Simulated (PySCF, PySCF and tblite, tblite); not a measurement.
# C₅H₄O₃: telling isomers apart by computed NMR, part 2 of 4

PySCF and tblite. Atoms count from 0. Earlier steps stand in the parts before.

## 8. Averages, isomer B: properties at B3LYP/pcSseg-1 in chloroform

Job settings and geometry (Å):

```
{"job": {"study": "conf", "smiles": "O=Cc1occc1O", "search": {"seed": 995, "n_embed": 90, "ff_keep": 18, "window": 2.5, "nmax": 6, "temps": [250, 298.15, 350], "t_ref": 298.15, "order": 0.001}, "level": {"nmr": {"xc": "B3LYP", "basis": "pcSseg-1", "solvent": "chloroform"}}, "kind": "conf"}, "charge": 0, "multiplicity": 1}
O     -2.641319     0.135250     0.012134
C     -1.809281    -0.760110     0.002900
C     -0.412743    -0.481177    -0.002393
O      0.580282    -1.415085    -0.012848
C      1.733810    -0.749375    -0.015196
C      1.553903     0.604819    -0.006589
C      0.152287     0.796398     0.001630
O     -0.520553     1.938818     0.011212
H     -2.098202    -1.822475    -0.001712
H      2.633762    -1.333872    -0.023425
H      2.306851     1.364056    -0.006231
H     -1.477598     1.722069     0.014490
```

The program printed:

```text
conformer  sym    E(xTB)   E(DFT)   G(298.15 K)  weight  dipole/D
    1     Cs      0.000    0.000    0.000   1.0000    3.822

mean shielding (ppm) by class
class atoms           250 K   298.15 K      350 K
  0 O  0           -149.893   -149.893   -149.893
  1 C  1             -3.353     -3.353     -3.353
  2 C  2             35.365     35.365     35.365
  3 O  3             71.729     71.729     71.729
  4 C  4             25.032     25.032     25.032
  5 C  5             70.747     70.747     70.747
  6 C  6              9.363      9.363      9.363
  7 O  7              215.6      215.6      215.6
  8 H  8             22.003     22.003     22.003
  9 H  9             24.234     24.234     24.234
 10 H  10            25.225     25.225     25.225
 11 H  11            22.085     22.085     22.085
```

The search (ETKDG and KDG, MMFF94s, GFN2-xTB) embedded 90 structures, kept 4 distinct ones after the force field and 1 after xTB; 1 was carried on (window 2.5 kcal/mol at the search's own energies). Energies: B3LYP/pcSseg-1 in chloroform with D3(BJ).

The conformers at 298 K:

```csv
no.,group,mirror pair,ΔE xTB,ΔE DFT,ΔG,weight (%),μ (D),O0–C1–C2–O3 (°),C2–C6–O7–H11 (°),"A, B, C (GHz)"
1,Cs,no,0.00,0.00,0.00,100.0,3.82,-180,0,"3.94, 2.07, 1.36"
```

Energies in kcal/mol. ΔG holds xTB vibrations and rotation, symmetry numbers and mirror pairs.

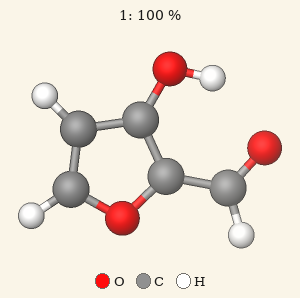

The one conformer.

Shifts against references run at the same level ($^{13}$C TMS 182.6, $^{1}$H TMS 31.81 ppm of shielding), by class of atoms, at 298 K:

```csv
atoms,environment,average
C1,aldehyde carbonyl carbon,185.9
C6,aromatic carbon bearing oxygen,173.2
C4,aromatic CH next to the ring oxygen,157.5
C2,substituted aromatic carbon next to the ring oxygen,147.2
C5,aromatic CH,111.8
H8,hydrogen on an aldehyde carbonyl carbon,9.81
H11,hydrogen on a phenol-type oxygen,9.73
H9,hydrogen on an aromatic CH next to the ring oxygen,7.58
H10,hydrogen on an aromatic CH,6.59
O0,aldehyde oxygen,-149.9 (σ)
O3,aromatic ring oxygen,71.7 (σ)
O7,phenol-type oxygen,215.6 (σ)
```

Effective distances for nuclear Overhauser effects, ⟨r⁻⁶⟩^(−1/6) over all pairs of two classes (Å): H9···H10 2.72; H8···H11 3.60; H10···H11 3.80.

## 9. GFN2-xTB relaxation, isomer C, conformer 1

Job settings and geometry (Å):

```
{"job": {"xc": "GFN2-xTB", "basis": "xTB", "kind": "relax"}, "charge": 0, "multiplicity": 1}
O     -2.515900     0.665500     0.112400
C     -1.784500    -0.296200     0.220600
C     -0.341900    -0.208500     0.075800
C      0.645200    -1.206200     0.164100
C      1.848800    -0.591200    -0.059300
O      1.655000     0.733500    -0.309800
C      0.327200     0.961000    -0.224700
O     -0.031000     2.216100    -0.426500
H     -2.169400    -1.306600     0.466000
H      0.507200    -2.265100     0.395600
H      2.874600    -0.926400    -0.102900
H     -1.014100     2.223300    -0.337200
```

The program printed:

```text
step      E/eV     max force
  0    -678.00252    1.819
  1    -678.06258    0.919
  2    -678.07486    0.279
  3    -678.08086    0.235
  4    -678.08524    0.219
  5    -678.08842    0.188
  6    -678.09255    0.219
  7    -678.09702    0.242
  8    -678.10117    0.232
  9    -678.10432    0.198
 10    -678.10722    0.158
 11    -678.11113    0.216
 12    -678.11565    0.238
 13    -678.11925    0.182
 14    -678.12155    0.138
 15    -678.12342    0.135
 16    -678.12547    0.161
 17    -678.12718    0.103
 18    -678.12821    0.091
 19    -678.12890    0.087
 20    -678.12950    0.074
 21    -678.12998    0.057
 22    -678.13026    0.042
 23    -678.13042    0.029
 24    -678.13042    0.030
 25    -678.13047    0.025
 26    -678.13055    0.019
 27    -678.13057    0.018
 28    -678.13059    0.016
 29    -678.13060    0.012
 30    -678.13062    0.009
 31    -678.13062    0.006
 32    -678.13063    0.005
 33    -678.13063    0.004
```

The energy fell by 0.128 eV, and the atoms moved 0.10 Å (root mean square).

## 10. Shieldings, isomer C, conformer 1: B3LYP/pcSseg-1 in chloroform

Job settings and geometry (Å):

```
{"job": {"xc": "B3LYP", "basis": "pcSseg-1", "solvent": "chloroform", "kind": "nmr", "pop": false}, "charge": 0, "multiplicity": 1}
O     -2.410255     0.792969     0.076987
C     -1.747509    -0.226915     0.211688
C     -0.325575    -0.228042     0.074088
C      0.692285    -1.229020     0.170614
C      1.860563    -0.594517    -0.066558
O      1.662371     0.738886    -0.307710
C      0.357351     0.948183    -0.221820
O     -0.151922     2.146786    -0.406486
H     -2.225928    -1.190099     0.445986
H      0.549627    -2.266946     0.386915
H      2.874769    -0.935116    -0.098696
H     -1.134579     2.043143    -0.291035
```

The program printed:

```text
coarse grid: 11168 points
cycle   1  E = -418.2688175922  dE =  1.800e+00  |g| = 1.038e+00  |ddm| = 3.451e+00
cycle   2  E = -417.7607525378  dE =  5.081e-01  |g| = 1.909e+00  |ddm| = 2.529e+00
cycle   3  E = -418.4473603000  dE = -6.866e-01  |g| = 2.988e-01  |ddm| = 2.012e+00
cycle   4  E = -418.4634534784  dE = -1.609e-02  |g| = 1.002e-01  |ddm| = 2.908e-01
cycle   5  E = -418.4650647630  dE = -1.611e-03  |g| = 2.578e-02  |ddm| = 7.625e-02
cycle   6  E = -418.4651991368  dE = -1.344e-04  |g| = 8.657e-03  |ddm| = 2.681e-02
cycle   7  E = -418.4652120617  dE = -1.292e-05  |g| = 3.131e-03  |ddm| = 7.583e-03
cycle   8  E = -418.4652137784  dE = -1.717e-06  |g| = 8.438e-04  |ddm| = 2.651e-03
final grid: 111152 points
cycle   9  E = -418.5563439887  dE = -3.381e-05  |g| = 7.122e-03  |ddm| = 2.525e-02
cycle  10  E = -418.5563192127  dE =  2.478e-05  |g| = 1.358e-02  |ddm| = 1.466e-02
cycle  11  E = -418.5563534274  dE = -3.421e-05  |g| = 1.433e-03  |ddm| = 1.063e-02
cycle  12  E = -418.5563538152  dE = -3.877e-07  |g| = 3.278e-04  |ddm| = 1.246e-03
cycle  13  E = -418.5563538314  dE = -1.621e-08  |g| = 1.391e-04  |ddm| = 2.890e-04
cycle  14  E = -418.5563538348  dE = -3.431e-09  |g| = 3.461e-05  |ddm| = 1.105e-04
cycle  15  E = -418.5563538351  dE = -2.361e-10  |g| = 1.351e-05  |ddm| = 4.067e-05
converged SCF energy = -418.5563538351

GIAO shielding tensors (ppm)
atom      isotropic    diamagn.    paramagn.     s11        s22        s33       span
  0 O     -164.222     402.925    -567.147   -595.529   -286.734    389.597    985.127
  1 C      -12.171     242.210    -254.381    -94.598    -38.199     96.285    190.883
  2 C       73.955     267.068    -193.113      7.425     66.618    147.822    140.397
  3 C       65.557     250.060    -184.503    -25.399     64.252    157.818    183.217
  4 C       43.885     252.032    -208.146    -30.977     63.818     98.815    129.793
  5 O       51.556     399.810    -348.254    -79.302     22.081    211.890    291.193
  6 C        1.885     252.275    -250.390    -61.473     -0.771     67.898    129.372
  7 O      182.709     393.487    -210.778     58.911    225.684    263.533    204.622
  8 H       21.873      27.949      -6.076     18.860     22.120     24.638      5.777
  9 H       24.985      31.766      -6.781     23.751     25.104     26.100      2.350
 10 H       24.907      29.619      -4.712     21.879     25.626     27.216      5.337
 11 H       19.701      31.807     -12.106      8.519     18.556     32.029     23.509
```

Wall time 23 s (1 thread of AMD EPYC 7B13, shared host).

Key values: HOMO -6.34 eV, LUMO -1.55 eV; dipole 3.52 D.

## 11. The ensemble, isomer C: properties at B3LYP/pcSseg-1 in chloroform

Job settings and geometry (Å):

```
{"job": {"study": "conf", "smiles": "O=Cc1ccoc1O", "search": {"seed": 995, "n_embed": 90, "ff_keep": 18, "window": 2.5, "nmax": 6, "temps": [250, 298.15, 350], "t_ref": 298.15, "order": 0.001}, "level": {"nmr": {"xc": "B3LYP", "basis": "pcSseg-1", "solvent": "chloroform"}}, "kind": "conf"}, "charge": 0, "multiplicity": 1}
O     -2.410255     0.792969     0.076987
C     -1.747509    -0.226915     0.211688
C     -0.325575    -0.228042     0.074088
C      0.692285    -1.229020     0.170614
C      1.860563    -0.594517    -0.066558
O      1.662371     0.738886    -0.307710
C      0.357351     0.948183    -0.221820
O     -0.151922     2.146786    -0.406486
H     -2.225928    -1.190099     0.445986
H      0.549627    -2.266946     0.386915
H      2.874769    -0.935116    -0.098696
H     -1.134579     2.043143    -0.291035
```

The program printed:

```text
conformer  sym    E(xTB)   E(DFT)   G(298.15 K)  weight  dipole/D
    1     Cs      0.000    0.000    0.000   1.0000    3.524

mean shielding (ppm) by class
class atoms           250 K   298.15 K      350 K
  0 O  0           -164.222   -164.222   -164.222
  1 C  1            -12.171    -12.171    -12.171
  2 C  2             73.955     73.955     73.955
  3 C  3             65.557     65.557     65.557
  4 C  4             43.885     43.885     43.885
  5 O  5             51.556     51.556     51.556
  6 C  6              1.885      1.885      1.885
  7 O  7            182.709    182.709    182.709
  8 H  8             21.873     21.873     21.873
  9 H  9             24.985     24.985     24.985
 10 H  10            24.907     24.907     24.907
 11 H  11            19.701     19.701     19.701
```

The search (ETKDG and KDG, MMFF94s, GFN2-xTB) embedded 90 structures, kept 3 distinct ones after the force field and 2 after xTB; 1 was carried on (window 2.5 kcal/mol at the search's own energies). Energies: B3LYP/pcSseg-1 in chloroform with D3(BJ).

Conformer by conformer (298 K):

```csv
no.,group,mirror pair,ΔE xTB,ΔE DFT,ΔG,weight (%),μ (D),O0–C1–C2–C3 (°),O5–C6–O7–H11 (°),"A, B, C (GHz)"
1,Cs,no,0.00,0.00,0.00,100.0,3.52,-180,180,"4.18, 2.04, 1.37"
```

Energies in kcal/mol. ΔG holds xTB vibrations and rotation, symmetry numbers and mirror pairs.

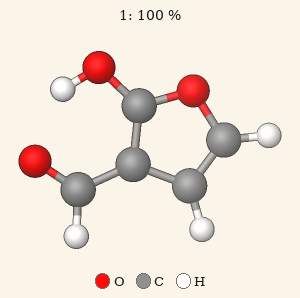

The one conformer.

Shifts against references run at the same level ($^{13}$C TMS 182.6, $^{1}$H TMS 31.81 ppm of shielding), by class of atoms, at 298 K:

```csv
atoms,environment,average
C1,aldehyde carbonyl carbon,194.7
C6,aromatic carbon bearing oxygen,180.7
C4,aromatic CH next to the ring oxygen,138.7
C3,aromatic CH,117.0
C2,substituted aromatic carbon,108.6
H11,hydrogen on a phenol-type oxygen,12.11
H8,hydrogen on an aldehyde carbonyl carbon,9.94
H10,hydrogen on an aromatic CH next to the ring oxygen,6.91
H9,hydrogen on an aromatic CH,6.83
O0,aldehyde oxygen,-164.2 (σ)
O5,aromatic ring oxygen,51.6 (σ)
O7,phenol-type oxygen,182.7 (σ)
```

Effective distances for nuclear Overhauser effects, ⟨r⁻⁶⟩^(−1/6) over all pairs of two classes (Å): H9···H10 2.72; H8···H9 2.98; H8···H11 3.49.

## 12. GFN2-xTB relaxation, isomer D, conformer 1

Job settings and geometry (Å):

```
{"job": {"xc": "GFN2-xTB", "basis": "xTB", "kind": "relax"}, "charge": 0, "multiplicity": 1}
O      2.290400     1.163600     0.170900
C      1.813400     0.037100     0.247200
C      0.423300    -0.240100     0.093300
C     -0.201000    -1.461400     0.157800
O     -1.542200    -1.354700    -0.035700
C     -1.800800    -0.033100    -0.259700
C     -0.626600     0.681400    -0.187200
O     -0.531400     2.012100    -0.344500
H      2.468900    -0.840000     0.468100
H      0.145000    -2.476700     0.356400
H     -2.830600     0.227700    -0.443200
H      0.392800     2.283300    -0.249400
```

The program printed:

```text
step      E/eV     max force
  0    -677.80276    1.795
  1    -677.86574    1.451
  2    -677.88021    0.605
  3    -677.88553    0.156
  4    -677.88812    0.134
  5    -677.89130    0.228
  6    -677.89295    0.172
  7    -677.89521    0.143
  8    -677.89799    0.200
  9    -677.90022    0.187
 10    -677.90146    0.136
 11    -677.90251    0.139
 12    -677.90404    0.170
 13    -677.90613    0.222
 14    -677.90788    0.166
 15    -677.90888    0.082
 16    -677.90937    0.074
 17    -677.90974    0.091
 18    -677.91018    0.091
 19    -677.91058    0.063
 20    -677.91088    0.043
 21    -677.91104    0.040
 22    -677.91113    0.028
 23    -677.91113    0.028
 24    -677.91116    0.026
 25    -677.91124    0.022
 26    -677.91127    0.019
 27    -677.91130    0.016
 28    -677.91132    0.013
 29    -677.91133    0.009
 30    -677.91133    0.009
 31    -677.91134    0.007
 32    -677.91134    0.007
 33    -677.91135    0.004
 34    -677.91135    0.003
```

The energy fell by 0.109 eV, and the atoms moved 0.07 Å (root mean square).

## 13. Shieldings, isomer D, conformer 1: B3LYP/pcSseg-1 in chloroform

Job settings and geometry (Å):

```
{"job": {"xc": "B3LYP", "basis": "pcSseg-1", "solvent": "chloroform", "kind": "nmr", "pop": false}, "charge": 0, "multiplicity": 1}
O      2.190266     1.222390     0.148796
C      1.786987     0.081136     0.244157
C      0.400397    -0.277522     0.092971
C     -0.239224    -1.496357     0.164563
O     -1.538145    -1.352859    -0.041911
C     -1.796501    -0.038838    -0.255717
C     -0.637675     0.680510    -0.185331
O     -0.460910     1.995719    -0.336646
H      2.474455    -0.756520     0.455438
H      0.137641    -2.482982     0.351428
H     -2.809883     0.249057    -0.440417
H      0.493790     2.175581    -0.223356
```

The program printed:

```text
coarse grid: 11168 points
cycle   1  E = -418.2755053457  dE =  1.763e+00  |g| = 9.937e-01  |ddm| = 3.505e+00
cycle   2  E = -417.7810811677  dE =  4.944e-01  |g| = 1.873e+00  |ddm| = 2.789e+00
cycle   3  E = -418.4390614445  dE = -6.580e-01  |g| = 2.469e-01  |ddm| = 2.171e+00
cycle   4  E = -418.4499504322  dE = -1.089e-02  |g| = 1.024e-01  |ddm| = 2.650e-01
cycle   5  E = -418.4515812587  dE = -1.631e-03  |g| = 2.803e-02  |ddm| = 8.930e-02
cycle   6  E = -418.4517324957  dE = -1.512e-04  |g| = 8.293e-03  |ddm| = 2.788e-02
cycle   7  E = -418.4517455824  dE = -1.309e-05  |g| = 2.394e-03  |ddm| = 7.237e-03
cycle   8  E = -418.4517466231  dE = -1.041e-06  |g| = 9.058e-04  |ddm| = 2.195e-03
final grid: 111152 points
cycle   9  E = -418.5437327579  dE = -3.427e-05  |g| = 6.139e-03  |ddm| = 2.859e-02
cycle  10  E = -418.5437155665  dE =  1.719e-05  |g| = 1.128e-02  |ddm| = 1.353e-02
cycle  11  E = -418.5437402263  dE = -2.466e-05  |g| = 1.460e-03  |ddm| = 9.734e-03
cycle  12  E = -418.5437406193  dE = -3.930e-07  |g| = 3.255e-04  |ddm| = 1.282e-03
cycle  13  E = -418.5437406359  dE = -1.662e-08  |g| = 1.341e-04  |ddm| = 3.438e-04
cycle  14  E = -418.5437406392  dE = -3.303e-09  |g| = 2.397e-05  |ddm| = 1.210e-04
cycle  15  E = -418.5437406393  dE = -1.075e-10  |g| = 9.642e-06  |ddm| = 2.843e-05
converged SCF energy = -418.5437406393

GIAO shielding tensors (ppm)
atom      isotropic    diamagn.    paramagn.     s11        s22        s33       span
  0 O     -228.283     402.795    -631.078   -747.030   -335.523    397.702   1144.732
  1 C      -14.408     241.466    -255.874    -94.255    -43.190     94.220    188.475
  2 C       56.213     267.916    -211.703      1.858     21.065    145.715    143.856
  3 C       25.802     251.677    -225.875    -39.381      9.596    107.191    146.572
  4 O       51.293     396.838    -345.544    -99.799    -33.040    286.719    386.519
  5 C       51.014     253.107    -202.092     -0.907     50.924    103.026    103.933
  6 C       22.978     252.209    -229.230    -46.219     19.658     95.496    141.715
  7 O      251.406     392.005    -140.600    197.533    241.942    314.742    117.209
  8 H       21.562      27.501      -5.939     18.649     21.562     24.475      5.827
  9 H       23.948      30.833      -6.885     21.706     24.824     25.315      3.608
 10 H       24.445      30.114      -5.669     21.854     25.145     26.336      4.482
 11 H       23.343      32.961      -9.618     10.875     22.567     36.585     25.710
```

It took 21 s on 1 thread of AMD EPYC 7B13, shared host.

This run: HOMO -6.41 eV, LUMO -1.89 eV; dipole 3.39 D.

## 14. Averages, isomer D: properties at B3LYP/pcSseg-1 in chloroform

Job settings and geometry (Å):

```
{"job": {"study": "conf", "smiles": "O=Cc1cocc1O", "search": {"seed": 995, "n_embed": 90, "ff_keep": 18, "window": 2.5, "nmax": 6, "temps": [250, 298.15, 350], "t_ref": 298.15, "order": 0.001}, "level": {"nmr": {"xc": "B3LYP", "basis": "pcSseg-1", "solvent": "chloroform"}}, "kind": "conf"}, "charge": 0, "multiplicity": 1}
O      2.190266     1.222390     0.148796
C      1.786987     0.081136     0.244157
C      0.400397    -0.277522     0.092971
C     -0.239224    -1.496357     0.164563
O     -1.538145    -1.352859    -0.041911
C     -1.796501    -0.038838    -0.255717
C     -0.637675     0.680510    -0.185331
O     -0.460910     1.995719    -0.336646
H      2.474455    -0.756520     0.455438
H      0.137641    -2.482982     0.351428
H     -2.809883     0.249057    -0.440417
H      0.493790     2.175581    -0.223356
```

The program printed:

```text
conformer  sym    E(xTB)   E(DFT)   G(298.15 K)  weight  dipole/D
    1     Cs      0.000    0.000    0.000   1.0000    3.389

mean shielding (ppm) by class
class atoms           250 K   298.15 K      350 K
  0 O  0           -228.284   -228.284   -228.284
  1 C  1            -14.408    -14.408    -14.408
  2 C  2             56.213     56.213     56.213
  3 C  3             25.802     25.802     25.802
  4 O  4             51.293     51.293     51.293
  5 C  5             51.014     51.014     51.014
  6 C  6             22.978     22.978     22.978
  7 O  7            251.406    251.406    251.406
  8 H  8             21.562     21.562     21.562
  9 H  9             23.948     23.948     23.948
 10 H  10            24.445     24.445     24.445
 11 H  11            23.343     23.343     23.343
```

The search (ETKDG and KDG, MMFF94s, GFN2-xTB) embedded 90 structures, kept 4 distinct ones after the force field and 2 after xTB; 1 was carried on (window 2.5 kcal/mol at the search's own energies). Energies: B3LYP/pcSseg-1 in chloroform with D3(BJ).

Conformer by conformer (298 K):

```csv
no.,group,mirror pair,ΔE xTB,ΔE DFT,ΔG,weight (%),μ (D),O0–C1–C2–C3 (°),C2–C6–O7–H11 (°),"A, B, C (GHz)"
1,Cs,no,0.00,0.00,0.00,100.0,3.39,180,0,"4.01, 1.98, 1.32"
```

Energies in kcal/mol. ΔG holds xTB vibrations and rotation, symmetry numbers and mirror pairs.

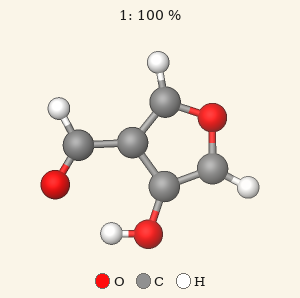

The one conformer.

Shifts against references run at the same level ($^{13}$C TMS 182.6, $^{1}$H TMS 31.81 ppm of shielding), by class of atoms, at 298 K:

```csv
atoms,environment,average
C1,aldehyde carbonyl carbon,197.0
C6,aromatic carbon bearing oxygen,159.6
C3,aromatic CH next to the ring oxygen,156.8
C5,aromatic CH next to the ring oxygen,131.5
C2,substituted aromatic carbon,126.3
H8,hydrogen on an aldehyde carbonyl carbon,10.25
H11,hydrogen on a phenol-type oxygen,8.47
H9,hydrogen on an aromatic CH next to the ring oxygen,7.87
H10,hydrogen on an aromatic CH next to the ring oxygen,7.37
O0,aldehyde oxygen,-228.3 (σ)
O4,aromatic ring oxygen,51.3 (σ)
O7,phenol-type oxygen,251.4 (σ)
```

Effective distances for nuclear Overhauser effects, ⟨r⁻⁶⟩^(−1/6) over all pairs of two classes (Å): H8···H9 2.91; H8···H11 3.60; H10···H11 3.83.

(Continued in part 3 of 4.)
